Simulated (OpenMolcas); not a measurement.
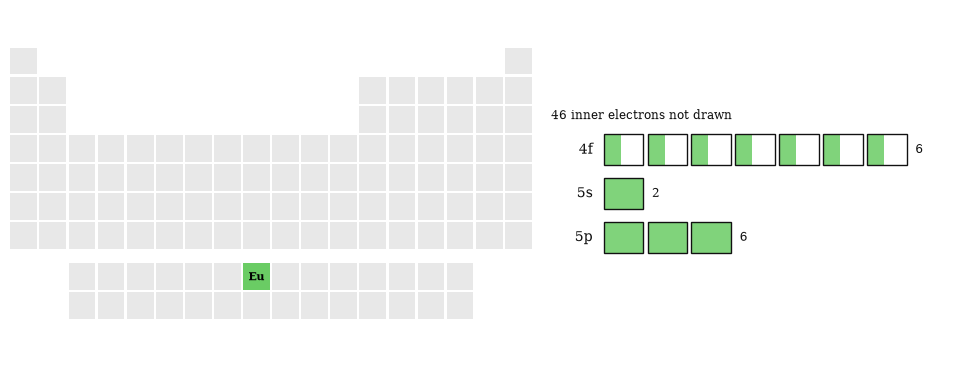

Fig. 1: Left, the place of europium in the periodic table; right, the outer shells of the leading configuration of the lowest level: a box for each of the 2l + 1 orbitals, shaded by the share of the shell that is filled, with the electron count at the right.

## Multiconfigurational calculation for Eu³⁺ complex (part 1 of 2)

- system: Eu³⁺ with 8 ligands (F; square antiprism, 2.35 Å), neutralised by 8 outer point charges of +0.62 e, whose field is part of the energies.
- method: state-averaged CASSCF, active space 6 electrons in the shell 4f, basis ANO-RCC-VDZP on the metal and ANO-RCC-VDZP on the ligands, DKH2 scalar Hamiltonian, spin-orbit coupling by RASSI with atomic mean-field integrals (OpenMolcas)

## Input file
```
&GATEWAY
Coord
9

Eu 0.0 0.0 0.0
F 1.850111 0.766341 1.229760
F -0.766341 1.850111 1.229760
F -1.850111 -0.766341 1.229760
F 0.766341 -1.850111 1.229760
F 1.850111 -0.766341 -1.229760
F 0.766341 1.850111 -1.229760
F -1.850111 0.766341 -1.229760
F -0.766341 -1.850111 -1.229760
Basis=Eu.ANO-RCC-VDZP,F.ANO-RCC-VDZP
Group=NoSym
NoMove
AngMom=0.0 0.0 0.0
AMFI
RICD
XField
8 Angstrom 0
4.054499 1.679428 2.695006 0.625000
-1.679428 4.054499 2.695006 0.625000
-4.054499 -1.679428 2.695006 0.625000
1.679428 -4.054499 2.695006 0.625000
4.054499 -1.679428 -2.695006 0.625000
1.679428 4.054499 -2.695006 0.625000
-4.054499 1.679428 -2.695006 0.625000
-1.679428 -4.054499 -2.695006 0.625000
&SEWARD
&RASSCF
FileOrb=start.orb
Symmetry=1
Spin=7
nActEl=6 0 0
Inactive=67
Ras2=7
CIRoot=7 7 1
SDav=7
CIMx=300
Iter=150 100
PrWF=0.3
OrbListing=Nothing
MaxOrb=0
LevShft=1.0
>>> COPY $Project.JobIph JOB001
&RASSCF
FileOrb=start.orb
Symmetry=1
Spin=5
nActEl=6 0 0
Inactive=67
Ras2=7
CIRoot=140 140 1
SDav=140
CIMx=300
Iter=150 100
PrWF=0.3
OrbListing=Nothing
MaxOrb=0
CIOnly
LevShft=1.0
>>> COPY $Project.JobIph JOB002
&RASSCF
FileOrb=start.orb
Symmetry=1
Spin=3
nActEl=6 0 0
Inactive=67
Ras2=7
CIRoot=162 162 1
SDav=588
CIMx=300
Iter=150 100
PrWF=0.3
OrbListing=Nothing
MaxOrb=0
CIOnly
LevShft=1.0
>>> COPY $Project.JobIph JOB003
&RASSI
NrOfJobIphs=3 7 77 3
1 2 3 4 5 6 7
1 2 3 4 5 6 7 8 9 10 11 12 13 14 15 16 17 18 19 20 21 22 23 24 25 26 27
28 29 30 31 32 33 34 35 36 37 38 39 40 41 42 43 44 45 46 47 48 49 50 51
52 53 54 55 56 57 58 59 60 61 62 63 64 65 66 67 68 69 70 71 72 73 74 75
76 77
1 2 3
IphNames
JOB001
JOB002
JOB003
EJob
SpinOrbit
DIPRint=1.0
SOCoupling=1000.0
Subsets=2
Property=9
'ANGMOM' 1 'ANGMOM' 2 'ANGMOM' 3 'MLTPL  1' 1 'MLTPL  1' 2 'MLTPL  1' 3
'AMFI' 1 'AMFI' 2 'AMFI' 3
SOProperty=3
'ANGMOM' 1 'ANGMOM' 2 'ANGMOM' 3
```

The file start.orb holds starting orbitals from an earlier step. A driver script formed the levels outside the program, from RASSI's spin-orbit matrix and the active-space energies, averaged over the components of each term or state.

Hardware: 1 thread of Arm Neoverse V1, 24 GiB of memory available, shared host.

Run as:
```bash
OMP_NUM_THREADS=1 MOLCAS_MEM=2457 MOLCAS_PROJECT=a pymolcas a.inp > a.log  # once for each step of the input, in one work folder
```

## Log (extracts)
```
--- SEWARD ---
Basis set label: EU.ANO-RCC...7S6P4D2F1G.

      Electronic valence basis set:
      ------------------
      Associated Effective Charge  63.000000 au
      Associated Actual Charge     63.000000 au
      Nuclear Model: Point charge

      Shell  nPrim  nBasis  Cartesian Spherical Contaminant
         s      25       7        X
         p      22       6        X
         d      15       4                 X
         f      11       2                 X
         g       4       1                 X
                  Relativistic Douglas-Kroll-Hess integrals:
                    - DKH order of Hamiltonian: 2
                    - DKH order of Properties : 0
                  Atomic mean-field integrals
--- RASSCF ---
Wave function specifications:
      -----------------------------

      Number of closed shell electrons         134
      Number of electrons in active shells       6
      Max number of holes in RAS1 space          0
      Max nr of electrons in RAS3 space          0
      Number of inactive orbitals               67
      Number of active orbitals                  7
      Number of secondary orbitals             106
      Spin quantum number                      3.0
      State symmetry                             1
Orbital specifications:
      -----------------------

      Symmetry species                           1
                                                 a
      Frozen orbitals                            0
      Inactive orbitals                         67
      Active orbitals                            7
      RAS1 orbitals                              0
      RAS2 orbitals                              7
      RAS3 orbitals                              0
      Secondary orbitals                       106
      Deleted orbitals                           0
      Number of basis functions                180
      Number of CSFs                             7
      Number of root(s) required                 7
      Iter CI   SX   CI       RASSCF       Energy    max ROT     max BLB   max BLB  Level Ln srch  Step   QN
          iter iter root      energy       change     param      element    value   shift minimum  type update
 Nr of preliminary CI iterations:   1
      Total energies have been shifted. Add               -11000.00 au
        1   1    9    0  -632.03816234    0.00E+00  -5.45E-02   46 138 1 -3.55E-01*  1.02   0.00    SX    NO
        2   1   11    0  -633.10233285   -1.06E+00* -2.20E-02   30 110 1 -9.87E-02*  0.77   0.00    SX    NO
        3   1   10    0  -633.21227919   -1.10E-01* -5.91E-03   64 172 1  4.92E-02*  0.76   0.00    SX    NO
        4   1   10    0  -633.22611166   -1.38E-02* -3.22E-03   29 109 1  1.34E-02*  0.79   0.00    SX    NO
        5   1    9    0  -633.22976035   -3.65E-03* -3.48E-03   60  78 1 -6.12E-03*  0.79   2.15    LS   YES
        6   1    9    0  -633.23121460   -1.45E-03* -2.57E-03   21 102 1  9.91E-03*  0.79   1.06    QN   YES
        7   1    8    0  -633.23162937   -4.15E-04* -8.67E-04   26  98 1 -4.17E-03*  0.80   1.02    QN   YES
        8   1    8    0  -633.23173767   -1.08E-04* -4.94E-04   29 109 1 -1.32E-03*  0.79   1.57    LS   YES
        9   1    8    0  -633.23175476   -1.71E-05* -1.54E-04   26 107 1 -9.21E-04*  0.79   1.03    QN   YES
       10   1    7    0  -633.23176545   -1.07E-05* -1.25E-04   64 172 1  4.28E-04*  0.79   1.46    QN   YES
       11   1    7    0  -633.23176860   -3.15E-06* -4.75E-05   29 109 1  1.81E-04*  0.79   1.21    QN   YES
       12   1    6    0  -633.23176882   -2.22E-07* -7.11E-05   27 108 1  5.53E-05   0.79   2.50    LS   YES
       13   1    6    0  -633.23176855    2.67E-07* -4.23E-05   64 172 1 -2.33E-04*  0.79   0.15    LS   YES
       14   1    6    0  -633.23176882   -2.65E-07*  1.34E-05   64 172 1 -8.87E-05   0.79   1.30    QN   YES
       15   1    5    0  -633.23176885   -2.70E-08*  2.01E-05   26 107 1  1.68E-05   0.79   2.50    LS   YES
       16   1    6    0  -633.23176878    6.71E-08*  1.31E-05   64 172 1  9.94E-05   0.79   0.07    LS   YES
       17   1    5    0  -633.23176884   -6.27E-08* -8.22E-06   64 172 1  2.60E-05   0.79   1.22    QN   YES
       18   1    5    0  -633.23176884   -1.63E-09  -2.64E-06   30  77 1 -4.98E-06   0.79   0.41    QN   YES
      Convergence after 18 iterations
       19   1    5    0  -633.23176884    2.54E-09  -2.64E-06   30  77 1 -2.47E-06   0.79   0.41    QN   YES
      Natural orbitals and occupation numbers for root  1
      sym 1:   1.000000   1.000000   1.000000   1.000000   1.000000   0.000000   1.000000
      Natural orbitals and occupation numbers for root  2
      sym 1:   1.000000   0.000000   1.000000   1.000000   1.000000   1.000000   1.000000
      Natural orbitals and occupation numbers for root  3
      sym 1:   1.000000   1.000000   1.000000   1.000000   1.000000   1.000000  -0.000000
::    RASSCF root number  1 Total energy: -11633.23269909
::    RASSCF root number  2 Total energy: -11633.23269909
::    RASSCF root number  3 Total energy: -11633.23259681
::    RASSCF root number  4 Total energy: -11633.23259681
::    RASSCF root number  5 Total energy: -11633.23102970
::    RASSCF root number  6 Total energy: -11633.23038020
::    RASSCF root number  7 Total energy: -11633.23038020
--- RASSCF ---
Wave function specifications:
      -----------------------------

      Number of closed shell electrons         134
      Number of electrons in active shells       6
      Max number of holes in RAS1 space          0
      Max nr of electrons in RAS3 space          0
      Number of inactive orbitals               67
      Number of active orbitals                  7
      Number of secondary orbitals             106
      Spin quantum number                      2.0
      State symmetry                             1
Orbital specifications:
      -----------------------

      Symmetry species                           1
                                                 a
      Frozen orbitals                            0
      Inactive orbitals                         67
      Active orbitals                            7
      RAS1 orbitals                              0
      RAS2 orbitals                              7
      RAS3 orbitals                              0
      Secondary orbitals                       106
      Deleted orbitals                           0
      Number of basis functions                180
      Number of CSFs                           140
      Number of root(s) required               140
      Iter CI   SX   CI       RASSCF       Energy    max ROT     max BLB   max BLB  Level Ln srch  Step   QN
          iter iter root      energy       change     param      element    value   shift minimum  type update
 Nr of preliminary CI iterations:   1
        1   1    0    0-11633.00917295    0.00E+00   0.00E+00   73  85 1 -1.76E-02*  0.00   0.00    SX    NO
      Natural orbitals and occupation numbers for root  1
      sym 1:   0.782940   0.868664   0.922408   0.914831   0.922408   0.805809   0.782940
      Natural orbitals and occupation numbers for root  2
      sym 1:   0.782940   0.805809   0.922408   0.914831   0.922408   0.868664   0.782940
      Natural orbitals and occupation numbers for root  3
      sym 1:   0.953657   0.804292   0.842298   0.799506   0.842298   0.804292   0.953657
::    RASSCF root number  1 Total energy: -11633.12175250
::    RASSCF root number  2 Total energy: -11633.12175250
::    RASSCF root number  3 Total energy: -11633.12157279
::    RASSCF root number  4 Total energy: -11633.12133157
::    RASSCF root number  5 Total energy: -11633.12133157
::    RASSCF root number  6 Total energy: -11633.10653506
::    RASSCF root number  7 Total energy: -11633.10653496
::    RASSCF root number  8 Total energy: -11633.10619185
::    RASSCF root number  9 Total energy: -11633.10615161
::    RASSCF root number 10 Total energy: -11633.10615161
::    RASSCF root number 11 Total energy: -11633.10606645
::    RASSCF root number 12 Total energy: -11633.10606645
::    RASSCF root number 13 Total energy: -11633.10594042
::    RASSCF root number 14 Total energy: -11633.10594042
::    RASSCF root number 15 Total energy: -11633.10566323
::    RASSCF root number 16 Total energy: -11633.10565012
::    RASSCF root number 17 Total energy: -11633.10514860
::    RASSCF root number 18 Total energy: -11633.10514860
::    RASSCF root number 19 Total energy: -11633.10492333
::    RASSCF root number 20 Total energy: -11633.10492333
::    RASSCF root number 21 Total energy: -11633.10478778
::    RASSCF root number 22 Total energy: -11633.10478778
::    RASSCF root number 23 Total energy: -11633.10018326
::    RASSCF root number 24 Total energy: -11633.10017181
::    RASSCF root number 25 Total energy: -11633.10015639
::    RASSCF root number 26 Total energy: -11633.10015639
::    RASSCF root number 27 Total energy: -11633.10012931
::    RASSCF root number 28 Total energy: -11633.10012931
::    RASSCF root number 29 Total energy: -11633.09933364
::    RASSCF root number 30 Total energy: -11633.09933364
--- RASSCF ---
Wave function specifications:
      -----------------------------

      Number of closed shell electrons         134
      Number of electrons in active shells       6
      Max number of holes in RAS1 space          0
      Max nr of electrons in RAS3 space          0
      Number of inactive orbitals               67
      Number of active orbitals                  7
      Number of secondary orbitals             106
      Spin quantum number                      1.0
      State symmetry                             1
Orbital specifications:
      -----------------------

      Symmetry species                           1
                                                 a
      Frozen orbitals                            0
      Inactive orbitals                         67
      Active orbitals                            7
      RAS1 orbitals                              0
      RAS2 orbitals                              7
      RAS3 orbitals                              0
      Secondary orbitals                       106
      Deleted orbitals                           0
      Number of basis functions                180
      Number of CSFs                           588
      Number of root(s) required               162
      Iter CI   SX   CI       RASSCF       Energy    max ROT     max BLB   max BLB  Level Ln srch  Step   QN
          iter iter root      energy       change     param      element    value   shift minimum  type update
 Nr of preliminary CI iterations:   1
        1   1    0    0-11633.00164916    0.00E+00   0.00E+00   73  85 1 -1.84E-02*  0.00   0.00    SX    NO
      Natural orbitals and occupation numbers for root  1
      sym 1:   0.864900   0.822244   0.925397   0.774918   0.925397   0.822244   0.864900
      Natural orbitals and occupation numbers for root  2
      sym 1:   0.853219   0.823163   0.927593   0.788549   0.927977   0.825365   0.854133
      Natural orbitals and occupation numbers for root  3
      sym 1:   0.854133   0.823163   0.927977   0.788549   0.927593   0.825365   0.853219
::    RASSCF root number  1 Total energy: -11633.02848649
::    RASSCF root number  2 Total energy: -11633.02846829
::    RASSCF root number  3 Total energy: -11633.02846829
::    RASSCF root number  4 Total energy: -11633.02395237
::    RASSCF root number  5 Total energy: -11633.02382616
::    RASSCF root number  6 Total energy: -11633.02382616
::    RASSCF root number  7 Total energy: -11633.02352433
::    RASSCF root number  8 Total energy: -11633.02352433
::    RASSCF root number  9 Total energy: -11633.02333182
::    RASSCF root number 10 Total energy: -11633.02333182
::    RASSCF root number 11 Total energy: -11633.02320861
::    RASSCF root number 12 Total energy: -11633.02320861
::    RASSCF root number 13 Total energy: -11633.02316703
::    RASSCF root number 14 Total energy: -11633.02316702
::    RASSCF root number 15 Total energy: -11633.02302126
::    RASSCF root number 16 Total energy: -11633.02302126
::    RASSCF root number 17 Total energy: -11633.02299719
::    RASSCF root number 18 Total energy: -11633.02299467
::    RASSCF root number 19 Total energy: -11633.02292634
::    RASSCF root number 20 Total energy: -11633.02292634
::    RASSCF root number 21 Total energy: -11633.02291220
::    RASSCF root number 22 Total energy: -11633.02291220
::    RASSCF root number 23 Total energy: -11633.02284729
::    RASSCF root number 24 Total energy: -11633.02284729
::    RASSCF root number 25 Total energy: -11633.02118742
::    RASSCF root number 26 Total energy: -11633.02118742
::    RASSCF root number 27 Total energy: -11633.01933721
::    RASSCF root number 28 Total energy: -11633.01921469
::    RASSCF root number 29 Total energy: -11633.01921469
::    RASSCF root number 30 Total energy: -11633.01900619
```

(Continued in part 2.) Outcome of the run: converged.

Timing: the OpenMolcas run behind this (9 atoms in its input) took 3.8 min of wall time on one thread of Arm Neoverse V1. The machine was shared with other jobs.
